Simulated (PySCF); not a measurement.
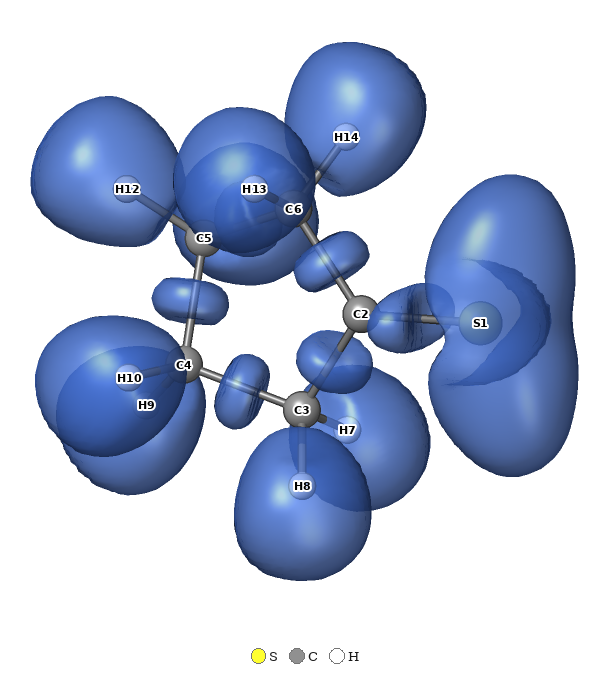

The picture shows: C5H8S. Isosurface of the electron localisation function at 0.8 (blue), seen at a tilt. Only the valence region is drawn (cores and ρ < 0.01 e/Å³ removed).

Geometry: GFN2-xTB.

These are results of PBE0/def2-SVPD, SCF density, gas phase (PySCF 2.14.0), not measurements.

```csv
atom,x (Å),y (Å),z (Å)
S,0.3808,2.6570,1.1538
C,0.1696,1.1845,0.5154
C,-1.1515,0.5206,0.2922
C,-0.8376,-0.6862,-0.5928
C,0.5847,-1.0716,-0.1801
C,1.2660,0.2772,0.0558
H,-1.5391,0.1965,1.2630
H,-1.8839,1.2059,-0.1345
H,-1.5467,-1.5004,-0.4552
H,-0.8532,-0.3895,-1.6430
H,0.5611,-1.6419,0.7502
H,1.0909,-1.6689,-0.9363
H,1.6690,0.6761,-0.8804
H,2.0891,0.2403,0.7697
```

Where are the electrons localised?

At this value the surface marks out five regions between bonded C–C atoms (shared pairs), one region between bonded C–S atoms (shared pairs), eight regions around hydrogen nuclei and one ring or bowl of non-bonding electrons around S.

Values along some short contacts:
C–C (1.50 Å): the ELF peaks at about 0.95 between the atoms: a covalent bond. C–S (1.62 Å): the ELF peaks at about 0.90 between the atoms, as expected for a covalent bond.

Time and hardware: the TDDFT PBE0/def2-SVPD run behind this (14 atoms in its input) needed 23 s of wall time on one thread of Arm Neoverse V2, with a peak memory of 0.87 GiB. The host was shared, so the time is rough.
